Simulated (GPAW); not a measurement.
**BH$_{2}$Br: property calculation**

BH$_{2}$Br, SMILES [H]B([H])Br, computed with BLYP/szp(dzp), RKS, scalar-relativistic datasets (GPAW 26.7.0).

The geometry comes from this level: GFN2-xTB.

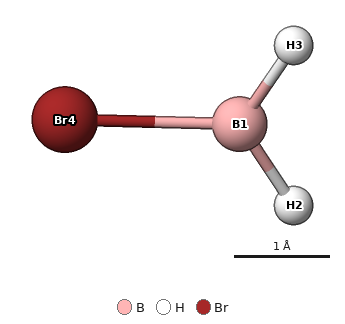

**Figure 1.** The structure (ball-and-stick view, seen at a tilt; atoms are numbered from 1 in the order of the input). Bond lengths as drawn: B–Br 1.84 Å and B–H 1.17 Å.

### Input file (bbrh2_sp.py)
```python
import numpy as np
from ase import Atoms
from ase.units import Bohr, Debye
from gpaw import GPAW, setup_paths
from gpaw.atom.configurations import parameters
from gpaw.atom.generator import Generator
from gpaw.utilities.adjust_cell import adjust_cell

# Set up the molecule
positions_bohr = np.array(
              [[  0.172041,   0.285197,  -0.000813],
               [  2.380734,   0.206112,   0.028856],
               [ -0.926211,   2.202948,  -0.036132],
               [ -1.626563,  -2.694258,   0.008088]])
mol = Atoms(['B', 'H', 'H', 'Br'], positions=positions_bohr * Bohr)
adjust_cell(mol, 4.5, h=0.25)

# PAW datasets for this functional
for symbol in ['B', 'Br', 'H']:
    Generator(symbol, xcname='BLYP', scalarrel=True, nofiles=True, txt=None).run(**parameters[symbol])
setup_paths.insert(0, '.')

# GPAW settings
calculator = GPAW(mode='lcao',
                  basis='szp(dzp)',
                  h=0.25,
                  xc='BLYP',
                  convergence={'density': 1e-06},
                  maxiter=60,
                  txt='-')
mol.calc = calculator

energy = mol.get_potential_energy()
print(f'Energy                  {energy:.5f} eV')
forces = mol.get_forces()
print('Forces (eV/Ang)')
for symbol, f in zip(mol.symbols, forces):
    print(f'{symbol:2} {f[0]:9.4f} {f[1]:9.4f} {f[2]:9.4f}')
dipole = mol.get_dipole_moment() / Debye
print(f'Dipole = {np.linalg.norm(dipole):.3f} D')

# Non-self-consistent energies
nsc = {}
for xc in ['GGA_XC_B97_D', 'RPBE', 'PBEsol', 'GGA_X_B88+GGA_C_P86', 'AM05', 'BLYP', 'GGA_X_SOGGA11+GGA_C_SOGGA11', 'LDA_X+LDA_C_VWN', 'GGA_X_OPTX+GGA_C_LYP']:
    nsc[xc] = energy + calculator.get_xc_difference(xc)
    print(f'{xc:32} {nsc[xc]:12.4f} eV')
```

Run on 1 thread of AMD EPYC (Zen 3), 189 GiB of memory available, shared host.

Command:
```bash
python bbrh2_sp.py > bbrh2_sp.log
```

### Output
```
__  _  _
 | _ |_)|_||  |
 |__||  | ||/\| - 26.7.0

units:  Angstrom and eV
cores:  1
OpenMP: False

Versions:
  Python: 3.12.14
  ASE:    3.29.0
  Numpy:  2.5.5
  Scipy:  1.18.1
  Libxc:  7.0.0

Input parameters:
  mode=LCAO(),
  basis={'default': 'szp(dzp)'},
  convergence={'density': 1e-06},
  h=0.25,
  maxiter=60,
  xc=XC(name='BLYP')
        .----------------------------.
       /|                            |
      / |                            |
     /  |                            |
    /   |                            |
   /    |                            |
  /     |                            |
 *      |                            |
 |      |                            |
 |      |         HB  H              |
 |      |       Br                   |
 |      |                            |
 |      .----------------------------.
 |     /                            /
 |    /                            /
 |   /                            /
 |  /                            /
 | /                            /
 |/                            /
 *----------------------------*

Atoms  # Å, Bohr magnetons
|   | symbol |        x |        y |        z |    initial magnetic moments |
|---|--------|----------|----------|----------|-----------------------------|
| 0 |      B | 5.891495 | 6.280915 | 5.001495 | ( 0.0000,  0.0000,  0.0000) |
| 1 |      H | 7.060285 | 6.239065 | 5.017195 | ( 0.0000,  0.0000,  0.0000) |
| 2 |      H | 5.310325 | 7.295745 | 4.982805 | ( 0.0000,  0.0000,  0.0000) |
| 3 |     Br | 4.939715 | 4.704255 | 5.006205 | ( 0.0000,  0.0000,  0.0000) |

Unit cell  # Å
| periodic |         x |         y |         z |   lengths |    angles |
|----------|-----------|-----------|-----------|-----------|-----------|
|       no | 12.000000 |  0.000000 |  0.000000 | 12.000000 | 90.000000 |
|       no |  0.000000 | 12.000000 |  0.000000 | 12.000000 | 90.000000 |
|       no |  0.000000 |  0.000000 | 10.000000 | 10.000000 | 90.000000 |

Number of symmetries: 1
Symmetry operations  # r_c * U_cc + t_c -> r_c
|   | kind |            matrix            |
|---|------|------------------------------|
| 0 |  E   |  1, 0, 0,  0, 1, 0,  0, 0, 1 |

BZ-sampling:
  Number of BZ points: 1
  Number of IBZ points: 1

  Monkhorst-Pack size: [1, 1, 1]
  Monkhorst-Pack shift: [0, 0, 0]

K-points  # in reciprocal-cell coordinates
|   |                                coordinates |     weight |
|---|--------------------------------------------|------------|
| 0 | (  0.00000000,   0.00000000,   0.00000000) | 1.00000000 |

basis functions: 26
Spin-components: 1 (collinear spins)
Bands:           10
Projectors:      16
Spin-degeneracy: 2
Datatype:        <class 'float'>

  Storage: CPU
  Wave functions: 2_080 bytes (2_080 per core)

Parallelization:
  kpt:    1
  domain: 1
  band:   1

Density:
  Valence electrons: 12.0
  Components: 1
  Grid points: [48 48 40]
  Charge: 0.0  # |e|

Potential:
  Grid points: [48 48 40]

species:
  B:
    name:    Boron
    Z:       5.0
    valence: 3
    core:    2
    charge:  0.0  # [|e|]
    file:    B.BLYP
    compensation charges:
      type: gauss
      rc: 0.20  # [Å]
      lmax: 2
    cutoffs:
      filter: 1.14  # [Å]
      core: 1.38  # [Å]
    projectors
    | kind |    occ | energy [eV] | rcut [Å] |
    |------|--------|-------------|----------|
    |   2s |  2.000 |      -9.302 |    0.635 |
    |   2p |  1.000 |      -3.537 |    0.635 |
    |    s |        |      17.909 |    0.635 |
    |    p |        |      23.675 |    0.635 |
    |    d |        |       0.000 |    0.635 |

    LCAO basis set for B:
      Name: szp(dzp)
      File: B.dzp.basis.gz
      Number of radial functions: 3
      Number of spherical harmonics: 9
        l=0, rc=6.6719 Bohr: 2s-sz confined orbital
        l=1, rc=8.2188 Bohr: 2p-sz confined orbital
        l=2, rc=8.2188 Bohr: d-type Gaussian polarization
      Number of RI-basis functions 0

  H:
    name:    Hydrogen
    Z:       1.0
    valence: 1
    core:    0
    charge:  0.0  # [|e|]
    file:    H.BLYP
    compensation charges:
      type: gauss
      rc: 0.15  # [Å]
      lmax: 2
    cutoffs:
      filter: 0.85  # [Å]
      core: 0.53  # [Å]
    projectors
    | kind |    occ | energy [eV] | rcut [Å] |
    |------|--------|-------------|----------|
    |   1s |  1.000 |      -6.535 |    0.476 |
    |    s |        |      20.676 |    0.476 |
    |    p |        |       0.000 |    0.476 |

    LCAO basis set for H:
      Name: szp(dzp)
      File: H.dzp.basis.gz
      Number of radial functions: 2
      Number of spherical harmonics: 4
        l=0, rc=6.4219 Bohr: 1s-sz confined orbital
        l=1, rc=6.4219 Bohr: p-type Gaussian polarization
      Number of RI-basis functions 0

  Br:
    name:    Bromine
    Z:       35.0
    valence: 7
    core:    28
    charge:  0.0  # [|e|]
    file:    Br.BLYP
    compensation charges:
      type: gauss
      rc: 0.35  # [Å]
      lmax: 2
    cutoffs:
      filter: 1.98  # [Å]
      core: 2.38  # [Å]
    projectors
    | kind |    occ | energy [eV] | rcut [Å] |
    |------|--------|-------------|----------|
    |   4s |  2.000 |     -20.017 |    1.111 |
    |   4p |  5.000 |      -7.710 |    1.111 |
    |    s |        |       7.195 |    1.111 |
    |    p |        |      19.501 |    1.111 |
    |    d |        |       0.000 |    1.111 |

    LCAO basis set for Br:
      Name: szp(dzp)
      File: Br.dzp.basis.gz
      Number of radial functions: 3
      Number of spherical harmonics: 9
        l=0, rc=5.3594 Bohr: 4s-sz confined orbital
        l=1, rc=6.8125 Bohr: 4p-sz confined orbital
        l=2, rc=6.8125 Bohr: d-type Gaussian polarization
      Number of RI-basis functions 0

Reference energy: -71609.958680  # eV

eigensolver:
  <gpaw.new.lcao.eigensolver.LCAOEigensolver object at 0x7f046ac9b4a0>
density mixing:
  MSR1-Mixer
  Pratt-step length: 0.05
  Maximum mixing coefficient: 0.75
  Old densities: 10
  SVD Regularization: 0.005
  Good broyden scale: 1.0
  Trust region scale: 1.0
  Backstep threshold: 4.0
  History deletion threshold: 6.0
  Fourier metric: weight=20.0, sigma=0.015

occupation numbers:
  # Zero width

FastPoissonSolver using
    Stencil: 6*3+1=19 point O(h^6) finite-difference Laplacian
    FFT axes: []
    FST axes: [np.int64(2), np.int64(0), np.int64(1)]

xc functional:
  name: BLYP with 2 nearest neighbor stencil
interpolation: tri-quintic # 5. degree polynomial

        .----------------------------.
       /|                            |
      / |                            |
     /  |                            |
    /   |                            |
   /    |                            |
  /     |                            |
 *      |                            |
 |      |                            |
 |      |         HB  H              |
 |      |       Br                   |
 |      |                            |
 |      .----------------------------.
 |     /                            /
 |    /                            /
 |   /                            /
 |  /                            /
 | /                            /
 |/                            /
 *----------------------------*

Atoms  # Å, Bohr magnetons
|   | symbol |        x |        y |        z |    initial magnetic moments |
|---|--------|----------|----------|----------|-----------------------------|
| 0 |      B | 5.891495 | 6.280915 | 5.001495 | ( 0.0000,  0.0000,  0.0000) |
| 1 |      H | 7.060285 | 6.239065 | 5.017195 | ( 0.0000,  0.0000,  0.0000) |
| 2 |      H | 5.310325 | 7.295745 | 4.982805 | ( 0.0000,  0.0000,  0.0000) |
| 3 |     Br | 4.939715 | 4.704255 | 5.006205 | ( 0.0000,  0.0000,  0.0000) |

Unit cell  # Å
| periodic |         x |         y |         z |   lengths |    angles |
|----------|-----------|-----------|-----------|-----------|-----------|
|       no | 12.000000 |  0.000000 |  0.000000 | 12.000000 | 90.000000 |
|       no |  0.000000 | 12.000000 |  0.000000 | 12.000000 | 90.000000 |
|       no |  0.000000 |  0.000000 | 10.000000 | 10.000000 | 90.000000 |

Number of symmetries: 1
Symmetry operations  # r_c * U_cc + t_c -> r_c
|   | kind |            matrix            |
|---|------|------------------------------|
| 0 |  E   |  1, 0, 0,  0, 1, 0,  0, 0, 1 |

BZ-sampling:
  Number of BZ points: 1
  Number of IBZ points: 1

  Monkhorst-Pack size: [1, 1, 1]
  Monkhorst-Pack shift: [0, 0, 0]

K-points  # in reciprocal-cell coordinates
|   |                                coordinates |     weight |
|---|--------------------------------------------|------------|
| 0 | (  0.00000000,   0.00000000,   0.00000000) | 1.00000000 |

basis functions: 26
Spin-components: 1 (collinear spins)
Bands:           10
Projectors:      16
Spin-degeneracy: 2
Datatype:        <class 'float'>

  Storage: CPU
  Wave functions: 2_080 bytes (2_080 per core)

Parallelization:
  kpt:    1
  domain: 1
  band:   1

Density:
  Valence electrons: 12.0
  Components: 1
  Grid points: [48 48 40]
  Charge: 0.0  # |e|

Potential:
  Grid points: [48 48 40]

species:
  B:
    name:    Boron
    Z:       5.0
    valence: 3
    core:    2
    charge:  0.0  # [|e|]
    file:    B.BLYP
    compensation charges:
      type: gauss
      rc: 0.20  # [Å]
      lmax: 2
    cutoffs:
      filter: 1.14  # [Å]
      core: 1.38  # [Å]
    projectors
    | kind |    occ | energy [eV] | rcut [Å] |
    |------|--------|-------------|----------|
    |   2s |  2.000 |      -9.302 |    0.635 |
    |   2p |  1.000 |      -3.537 |    0.635 |
    |    s |        |      17.909 |    0.635 |
    |    p |        |      23.675 |    0.635 |
    |    d |        |       0.000 |    0.635 |

    LCAO basis set for B:
      Name: szp(dzp)
      File: B.dzp.basis.gz
      Number of radial functions: 3
      Number of spherical harmonics: 9
        l=0, rc=6.6719 Bohr: 2s-sz confined orbital
        l=1, rc=8.2188 Bohr: 2p-sz confined orbital
        l=2, rc=8.2188 Bohr: d-type Gaussian polarization
      Number of RI-basis functions 0

  H:
    name:    Hydrogen
    Z:       1.0
    valence: 1
    core:    0
    charge:  0.0  # [|e|]
    file:    H.BLYP
    compensation charges:
      type: gauss
      rc: 0.15  # [Å]
      lmax: 2
    cutoffs:
      filter: 0.85  # [Å]
      core: 0.53  # [Å]
    projectors
    | kind |    occ | energy [eV] | rcut [Å] |
    |------|--------|-------------|----------|
    |   1s |  1.000 |      -6.535 |    0.476 |
    |    s |        |      20.676 |    0.476 |
    |    p |        |       0.000 |    0.476 |

    LCAO basis set for H:
      Name: szp(dzp)
      File: H.dzp.basis.gz
      Number of radial functions: 2
      Number of spherical harmonics: 4
        l=0, rc=6.4219 Bohr: 1s-sz confined orbital
        l=1, rc=6.4219 Bohr: p-type Gaussian polarization
      Number of RI-basis functions 0

  Br:
    name:    Bromine
    Z:       35.0
    valence: 7
    core:    28
    charge:  0.0  # [|e|]
    file:    Br.BLYP
    compensation charges:
      type: gauss
      rc: 0.35  # [Å]
      lmax: 2
    cutoffs:
      filter: 1.98  # [Å]
      core: 2.38  # [Å]
    projectors
    | kind |    occ | energy [eV] | rcut [Å] |
    |------|--------|-------------|----------|
    |   4s |  2.000 |     -20.017 |    1.111 |
    |   4p |  5.000 |      -7.710 |    1.111 |
    |    s |        |       7.195 |    1.111 |
    |    p |        |      19.501 |    1.111 |
    |    d |        |       0.000 |    1.111 |

    LCAO basis set for Br:
      Name: szp(dzp)
      File: Br.dzp.basis.gz
      Number of radial functions: 3
      Number of spherical harmonics: 9
        l=0, rc=5.3594 Bohr: 4s-sz confined orbital
        l=1, rc=6.8125 Bohr: 4p-sz confined orbital
        l=2, rc=6.8125 Bohr: d-type Gaussian polarization
      Number of RI-basis functions 0

Reference energy: -71609.958680  # eV

eigensolver:
  <gpaw.new.lcao.eigensolver.LCAOEigensolver object at 0x7f046acde120>
density mixing:
  MSR1-Mixer
  Pratt-step length: 0.05
  Maximum mixing coefficient: 0.75
  Old densities: 10
  SVD Regularization: 0.005
  Good broyden scale: 1.0
  Trust region scale: 1.0
  Backstep threshold: 4.0
  History deletion threshold: 6.0
  Fourier metric: weight=20.0, sigma=0.015

occupation numbers:
  # Zero width

FastPoissonSolver using
    Stencil: 6*3+1=19 point O(h^6) finite-difference Laplacian
    FFT axes: []
    FST axes: [np.int64(2), np.int64(0), np.int64(1)]

xc functional:
  name: BLYP with 2 nearest neighbor stencil
interpolation: tri-quintic # 5. degree polynomial

Initialization done in: 7.548 s

convergence criteria:
- Maximum integral of absolute [dens]ity change: 1e-06 electrons / valence electron
- Maximum [total energy] change in last 3 cyles: 0.0005 eV / valence electron
- Maximum integral of absolute [eigenst]ate change: 4e-08 eV^2 / valence electron
maximum number of iterations: 60

SCF iterations
|iter     |     time |      energy | eigst |  dens |
|---------|----------|-------------|-------|-------|
|iter:   1| 00:00:08 |  -11.622021 |      c|       |
|iter:   2| 00:00:09 |  -11.553313 |      c| -0.93 |
|iter:   3| 00:00:10 |  -11.304629 |      c| -0.95 |
|iter:   4| 00:00:11 |  -11.278977 |      c| -1.47 |
|iter:   5| 00:00:12 |  -11.275792 |      c| -2.09 |
|iter:   6| 00:00:13 |  -11.275810c|      c| -2.60 |
|iter:   7| 00:00:13 |  -11.275809c|      c| -3.59 |
|iter:   8| 00:00:14 |  -11.275809c|      c| -4.03 |
|iter:   9| 00:00:15 |  -11.275809c|      c| -4.99 |
|iter:  10| 00:00:16 |  -11.275809c|      c| -5.69 |
|iter:  11| 00:00:17 |  -11.275809c|      c| -6.38c|

Converged in 11 steps
SCF loop duration: 9.016 s (0.820 s/step)
Energy contributions relative to reference atoms: (reference = -71609.958680)

Energy contributions:
  Kinetic:          -2.086715
  Coulomb:           0.366380
  Zero:              0.007891
  External:          0.000000
  Xc:               -9.563364
  Entropy:           0.000000
  Spinorbit:         0.000000
  ----------------------------
  Free energy:     -11.275809
  Extrapolated:    -11.275809

dipole moment: (-0.146344, -0.242815, 0.000739)  # |e|*Ang

Fermi level: -5.410
Eigenvalues  # (at kpt = [0.000, 0.000, 0.000])
| band index |      eig [eV] | occ [0-2] |
|------------|---------------|-----------|
|          0 |       -21.291 |     2.000 |
|          1 |       -13.630 |     2.000 |
|          2 |       -10.343 |     2.000 |
|          3 |        -9.979 |     2.000 |
|          4 |        -8.551 |     2.000 |
|          5 |        -7.218 |     2.000 |
|          6 |        -3.602 |     0.000 |
|          7 |         1.367 |     0.000 |
|          8 |         5.029 |     0.000 |
|          9 |         5.657 |     0.000 |

Gap: 3.616 eV
Transition (v -> c):
  (s=0, k=0, n=5, [0.00, 0.00, 0.00]) -> (s=0, k=0, n=6, [0.00, 0.00, 0.00])
No difference between direct/indirect transitions
vacuum-level: 0.000  # V
Energy                  -11.27581 eV

Forces  # eV/Ang
|        x |        y |        z |
|----------|----------|----------|
|  0.12366 |  0.19354 | -0.00119 |  # B    0
|  2.75987 | -0.27781 |  0.31045 |  # H    1
| -1.30784 |  2.61794 | -0.30377 |  # H    2
| -1.49119 | -2.45792 |  0.00051 |  # Br   3

Force computation time: 0.158  # s
Forces (eV/Ang)
B     0.1237    0.1935   -0.0012
H     2.7599   -0.2778    0.3105
H    -1.3078    2.6179   -0.3038
Br   -1.4912   -2.4579    0.0005
Dipole = 1.362 D
GGA_XC_B97_D                         -44.8591 eV
RPBE                                  -6.7479 eV
PBEsol                                51.6494 eV
GGA_X_B88+GGA_C_P86                  -18.5768 eV
AM05                                  91.5850 eV
BLYP                                 -11.2758 eV
GGA_X_SOGGA11+GGA_C_SOGGA11          -12.4220 eV
LDA_X+LDA_C_VWN                       97.1327 eV
GGA_X_OPTX+GGA_C_LYP                 -29.4662 eV
```

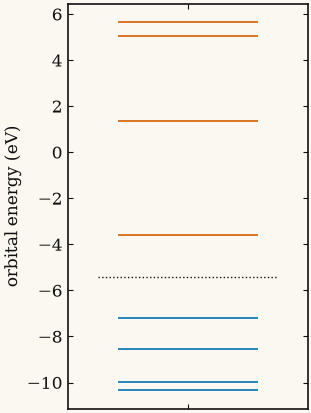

**Figure 2.** Orbital energies near the frontier; the dotted line parts filled from empty levels, and levels within 0.02 eV of each other stand side by side. Highest filled −7.22 eV, lowest empty −3.60 eV, 3.62 eV apart.

### Summary

| quantity | value |
| --- | --- |
| outcome | converged |
| energy relative to the program's reference atoms | −11.2758 eV |
| basis functions | 26 |
| largest force | 2.942 eV/Å |
| HOMO | −7.22 eV |
| LUMO | −3.60 eV |
| dipole moment | 1.36 D |
| wall time | 26 s |
| peak memory | 0.29 GiB |

### Notes

Settings chosen away from the usual ones: conv set to {"density": 1e-06}; h set to 0.25 (from 0.2). Further notes kept with the run: datasets made with stock radii, not tested. On so coarse a grid the energy depends on the position of the molecule, which gives spurious forces.
